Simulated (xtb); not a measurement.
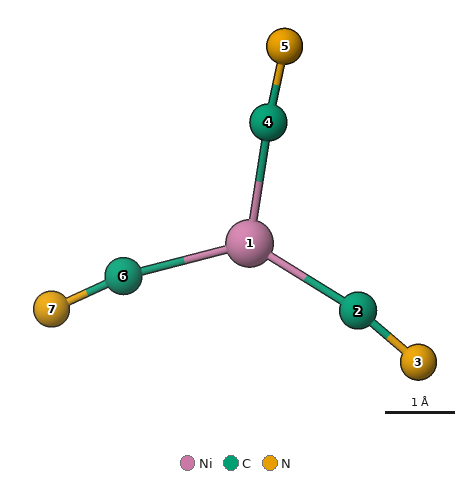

**Figure 1.** The starting structure (ball-and-stick view, seen on its broad side; atoms are numbered from 1 in the order of the input). Sticks mark near contacts. Bond lengths as drawn: C–N 1.16 to 1.17 Å and C–Ni 1.88 to 1.91 Å.

Run report: C3N3Ni (charge −2), geometry relaxation (part 1 of 5)

- system: C3N3Ni, charge −2, multiplicity 2
- method: GFN1-xTB (xtb 6.7.1)

The geometry comes from this level: GFN2-xTB.

## Input (struc.xyz)
```
7
C3N3Ni
Ni     0.03452    -0.11403    -0.30411
C      1.88939     0.19183     0.04428
N      3.05519     0.17272     0.08085
C     -0.87880     1.50201    -0.00973
N     -1.40361     2.53941     0.05130
C     -1.09371    -1.62189     0.04036
N     -1.60299    -2.67005     0.09704
```

Run as:
```bash
xtb struc.xyz --gfn 1 --chrg -2 -u 1 --ohess vtight > run.log
```

## Output
```
* xtb version 6.7.1
   ID    Z sym.   atoms
    1   28 Ni     1
    2    6 C      2, 4, 6
    3    7 N      3, 5, 7

           -------------------------------------------------
          |                Calculation Setup                |
           -------------------------------------------------

          program call               : xtb struc.xyz --gfn 1 --chrg -2 -u 1 --ohess vtight
          coordinate file            : struc.xyz
          omp threads                :                     1

           -------------------------------------------------
          |                 G F N 1 - x T B                 |
           -------------------------------------------------

      * Hamiltonian:
        H0-scaling (s, p, d)           1.850000    2.250000    2.000000
        zeta-weighting                 0.000000
      * Dispersion:
        s8                             2.400000
        a1                             0.630000
        a2                             5.000000
        s9                             0.000000
      * Repulsion:
        kExp                           1.500000
        rExp                           1.000000
      * Coulomb:
        alpha                          2.000000
        third order                    atomic
        anisotropic                    false
      * Halogen bond correction:
        rad-scale                      1.300000
        damping                        0.440000

          ...................................................
          :                      SETUP                      :
          :.................................................:
          :  # basis functions                  34          :
          :  # atomic orbitals                  33          :
          :  # shells                           15          :
          :  # electrons                        39          :
          :  # halogen bonds                     0          :
          :  max. iterations                   250          :
          :  Hamiltonian                  GFN1-xTB          :
          :  restarted?                      false          :
          :  GBSA solvation                  false          :
          :  PC potential                    false          :
          :  electronic temp.          300.0000000     K    :
          :  accuracy                    1.0000000          :
          :  -> integral cutoff          0.2500000E+02      :
          :  -> integral neglect         0.1000000E-07      :
          :  -> SCF convergence          0.1000000E-05 Eh   :
          :  -> wf. convergence          0.2000000E-04 e    :
          :  Broyden damping             0.4000000          :
          :  net charge                         -2          :
          :  unpaired electrons                  1          :
          ...................................................

 iter      E             dE          RMSdq      gap      omega  full diag
   1    -20.4137719 -0.204138E+02  0.126E+01    3.31       0.0  T
   2    -20.4552130 -0.414411E-01  0.692E+00    1.95       1.0  T
   3    -20.4672546 -0.120416E-01  0.479E+00    2.69       1.0  T
   4    -20.5202549 -0.530004E-01  0.113E+00    2.40       1.0  T
   5    -20.5204334 -0.178496E-03  0.830E-02    2.40       1.0  T
   6    -20.5204805 -0.470361E-04  0.117E-02    2.38       3.2  T
   7    -20.5204808 -0.344723E-06  0.520E-03    2.38       7.3  T
   8    -20.5204808 -0.100999E-07  0.233E-03    2.38      16.2  T
   9    -20.5204808 -0.152592E-07  0.876E-04    2.38      43.1  T
  10    -20.5204808 -0.128560E-08  0.229E-04    2.38     165.4  T
  11    -20.5204808 -0.118781E-09  0.633E-05    2.38     597.4  T
  12    -20.5204808 -0.684963E-11  0.289E-05    2.38    1305.7  T

   *** convergence criteria satisfied after 12 iterations ***

         #    Occupation            Energy/Eh            Energy/eV
      -------------------------------------------------------------
         1        2.0000           -0.3790206             -10.3137
       ...           ...                  ...                  ...
        14        2.0000           -0.0807568              -2.1975
        15        2.0000           -0.0772511              -2.1021
        16        2.0000           -0.0208967              -0.5686
        17        2.0000           -0.0206318              -0.5614
        18        2.0000           -0.0187738              -0.5109
        19        1.9999           -0.0120849              -0.3288
        20        1.0001            0.0049215               0.1339 (HOMO)
        21                          0.0924551               2.5158 (LUMO)
        22                          0.1352087               3.6792
        23                          0.1430650               3.8930
        24                          0.1469780               3.9995
        25                          0.1502288               4.0879
       ...                                ...                  ...
        33                          1.4540609              39.5670
      -------------------------------------------------------------
                  HL-Gap            0.0875336 Eh            2.3819 eV
             Fermi-level            0.0225536 Eh            0.6137 eV

 SCC (total)                   0 d,  0 h,  0 min,  0.007 sec
 SCC setup                      ...        0 min,  0.000 sec (  1.161%)
 Dispersion                     ...        0 min,  0.000 sec (  0.428%)
 classical contributions        ...        0 min,  0.000 sec (  0.269%)
 integral evaluation            ...        0 min,  0.002 sec ( 23.590%)
 iterations                     ...        0 min,  0.002 sec ( 34.395%)
 molecular gradient             ...        0 min,  0.003 sec ( 38.374%)
 printout                       ...        0 min,  0.000 sec (  1.655%)

         :::::::::::::::::::::::::::::::::::::::::::::::::::::
         ::                     SUMMARY                     ::
         :::::::::::::::::::::::::::::::::::::::::::::::::::::
         :: total energy             -20.258571016755 Eh    ::
         :: gradient norm              0.042239429195 Eh/a0 ::
         :: HOMO-LUMO gap              2.381910577940 eV    ::
         ::.................................................::
         :: SCC energy               -20.520480836768 Eh    ::
         :: -> electrostatic           0.415100611012 Eh    ::
         :: repulsion energy           0.264837771813 Eh    ::
         :: dispersion energy         -0.002927951800 Eh    ::
         :: halogen bond corr.         0.000000000000 Eh    ::
         :: add. restraining           0.000000000000 Eh    ::
         :: total charge              -2.000000000000 e     ::
         :::::::::::::::::::::::::::::::::::::::::::::::::::::

      -----------------------------------------------------------
     |                   =====================                   |
     |                        A N C O P T                        |
     |                   =====================                   |
     |               Approximate Normal Coordinate               |
     |                Rational Function Optimizer                |
      -----------------------------------------------------------
      -----------------------------------------------------------
     |                   =====================                   |
     |                        A N C O P T                        |
     |                   =====================                   |
     |               Approximate Normal Coordinate               |
     |                Rational Function Optimizer                |
      -----------------------------------------------------------

          ...................................................
          :                      SETUP                      :
          :.................................................:
          :   optimization level         verytight          :
          :   max. optcycles                   200          :
          :   ANC micro-cycles                  20          :
          :   degrees of freedom                15          :
          :.................................................:
          :   RF solver                   davidson          :
          :   write xtbopt.log                true          :
          :   linear?                        false          :
          :   energy convergence         0.1000000E-06 Eh   :
          :   grad. convergence          0.2000000E-03 Eh/α :
          :   maxmium RF displ.          1.0000000          :
          :   Hlow (freq-cutoff)         0.1000000E-01      :
          :   Hmax (freq-cutoff)         5.0000000          :
          :   S6 in model hess.         20.0000000          :
          ...................................................

generating ANC from exact Hessian ...
Using Lindh-Hessian (1995)
 Shifting diagonal of input Hessian by    1.0412203210854492E-002
 Lowest  eigenvalues of input Hessian
    0.010000    0.010110    0.000000    0.000000    0.010237    0.000000
    0.000000    0.000000    0.000000    0.012547    0.023786    0.024512
    0.131642    0.165366    0.196479    0.244242    0.512212    0.572068
 Highest eigenvalues
    0.244242    0.512212    0.572068    2.208414    2.238051    2.269527

........................................................................
.............................. CYCLE    1 ..............................
........................................................................

 iter      E             dE          RMSdq      gap      omega  full diag
   1    -20.5204808 -0.205205E+02  0.360E-07    2.38       0.0  T
   2    -20.5204808 -0.390799E-13  0.170E-07    2.38  100000.0  T
   3    -20.5204808 -0.355271E-14  0.817E-08    2.38  100000.0  T
     SCC iter.                  ...        0 min,  0.001 sec
     gradient                   ...        0 min,  0.002 sec
 * total energy  :   -20.2585710 Eh     change       -0.2589928E-11 Eh
   gradient norm :     0.0422379 Eh/α   predicted     0.0000000E+00 (-100.00%)
   displ. norm   :     0.6024165 α      lambda       -0.1435294E-01
   maximum displ.:     0.5017199 α      in ANC's #4, #5, #6, ...

........................................................................
.............................. CYCLE    2 ..............................
........................................................................

 iter      E             dE          RMSdq      gap      omega  full diag
   1    -20.5069468 -0.205069E+02  0.176E-01    2.36       0.0  T
   2    -20.5070064 -0.596065E-04  0.117E-01    2.34       1.0  T
   3    -20.5070515 -0.451320E-04  0.552E-02    2.35       1.0  T
   4    -20.5070526 -0.110898E-05  0.754E-03    2.35       5.0  T
   5    -20.5070527 -0.102349E-06  0.200E-03    2.35      18.9  T
   6    -20.5070527 -0.164069E-07  0.490E-04    2.35      77.1  T
   7    -20.5070527 -0.442206E-10  0.534E-05    2.35     708.0  T
   8    -20.5070527 -0.833822E-11  0.128E-05    2.35    2955.8  T
     SCC iter.                  ...        0 min,  0.001 sec
     gradient                   ...        0 min,  0.002 sec
 * total energy  :   -20.2631527 Eh     change       -0.4581652E-02 Eh
   gradient norm :     0.0321739 Eh/α   predicted    -0.9780855E-02 ( 113.48%)
   displ. norm   :     0.4583746 α      lambda       -0.8103399E-02
   maximum displ.:     0.3358954 α      in ANC's #1, #5, #2, ...

........................................................................
.............................. CYCLE    3 ..............................
........................................................................

 iter      E             dE          RMSdq      gap      omega  full diag
   1    -20.5117170 -0.205117E+02  0.158E-01    2.50       0.0  T
   2    -20.5117415 -0.245284E-04  0.947E-02    2.52       1.0  T
   3    -20.5117545 -0.129604E-04  0.569E-02    2.51       1.0  T
   4    -20.5117585 -0.402126E-05  0.101E-02    2.52       3.7  T
   5    -20.5117586 -0.128212E-06  0.521E-03    2.52       7.3  T
   6    -20.5117587 -0.700299E-07  0.275E-04    2.51     137.2  T
   7    -20.5117587 -0.174623E-09  0.107E-04    2.51     353.9  T
   8    -20.5117587 -0.865441E-11  0.640E-05    2.51     590.3  T
     SCC iter.                  ...        0 min,  0.001 sec
     gradient                   ...        0 min,  0.002 sec
 * total energy  :   -20.2665870 Eh     change       -0.3434377E-02 Eh
   gradient norm :     0.0237682 Eh/α   predicted    -0.4902999E-02 (  42.76%)
   displ. norm   :     0.1907863 α      lambda       -0.1095777E-02
   maximum displ.:     0.1050146 α      in ANC's #4, #1, #3, ...

........................................................................
.............................. CYCLE    4 ..............................
........................................................................

 iter      E             dE          RMSdq      gap      omega  full diag
   1    -20.5256438 -0.205256E+02  0.762E-02    2.53       0.0  T
   2    -20.5256505 -0.665266E-05  0.435E-02    2.53       1.0  T
   3    -20.5256530 -0.255863E-05  0.264E-02    2.52       1.4  T
   4    -20.5256537 -0.712953E-06  0.663E-03    2.52       5.7  T
   5    -20.5256538 -0.732400E-07  0.241E-03    2.52      15.7  T
   6    -20.5256538 -0.187379E-07  0.156E-04    2.52     242.0  T
   7    -20.5256538 -0.109729E-09  0.380E-05    2.52     994.7  T
     SCC iter.                  ...        0 min,  0.001 sec
     gradient                   ...        0 min,  0.003 sec
 * total energy  :   -20.2668714 Eh     change       -0.2843052E-03 Eh
   gradient norm :     0.0243337 Eh/α   predicted    -0.5678294E-03 (  99.73%)
   displ. norm   :     0.0948185 α      lambda       -0.3887342E-03
   maximum displ.:     0.0511543 α      in ANC's #5, #1, #6, ...

........................................................................
.............................. CYCLE    5 ..............................
........................................................................

 iter      E             dE          RMSdq      gap      omega  full diag
   1    -20.5216855 -0.205217E+02  0.192E-02    2.49       0.0  T
   2    -20.5216868 -0.128134E-05  0.144E-02    2.49       2.6  T
   3    -20.5216873 -0.477122E-06  0.706E-03    2.49       5.4  T
   4    -20.5216873 -0.841354E-09  0.163E-03    2.49      23.2  T
   5    -20.5216873 -0.692572E-08  0.454E-04    2.49      83.3  T
   6    -20.5216873 -0.764842E-09  0.111E-04    2.49     340.0  T
   7    -20.5216873 -0.235048E-10  0.261E-06    2.49   14457.1  T
     SCC iter.                  ...        0 min,  0.001 sec
     gradient                   ...        0 min,  0.003 sec
 * total energy  :   -20.2671104 Eh     change       -0.2390829E-03 Eh
   gradient norm :     0.0073803 Eh/α   predicted    -0.1961162E-03 ( -17.97%)
   displ. norm   :     0.1595327 α      lambda       -0.3450715E-03
   maximum displ.:     0.1056233 α      in ANC's #1, #3, #5, ...

........................................................................
.............................. CYCLE    6 ..............................
........................................................................

 iter      E             dE          RMSdq      gap      omega  full diag
   1    -20.5132873 -0.205133E+02  0.466E-02    2.46       0.0  T
   2    -20.5132941 -0.681757E-05  0.339E-02    2.47       1.1  T
   3    -20.5132968 -0.265248E-05  0.153E-02    2.47       2.5  T
   4    -20.5132969 -0.833789E-07  0.462E-03    2.47       8.2  T
   5    -20.5132969 -0.273409E-07  0.233E-03    2.47      16.2  T
   6    -20.5132969 -0.117928E-07  0.343E-04    2.47     110.3  T
   7    -20.5132969 -0.204228E-09  0.738E-05    2.47     511.8  T
   8    -20.5132969 -0.157030E-11  0.418E-05    2.47     904.9  T
     SCC iter.                  ...        0 min,  0.001 sec
     gradient                   ...        0 min,  0.002 sec
 * total energy  :   -20.2670973 Eh     change        0.1315149E-04 Eh
   gradient norm :     0.0240982 Eh/α   predicted    -0.1769259E-03 (*******%)
   displ. norm   :     0.0694879 α      lambda       -0.3221960E-03
   maximum displ.:     0.0550775 α      in ANC's #3, #1, #2, ...
```

The xtb run behind this (7 atoms in its input) took 0.42 s of wall time on one thread of Intel Xeon Platinum 8375C (Ice Lake). The host was shared with other jobs, which can slow a run.
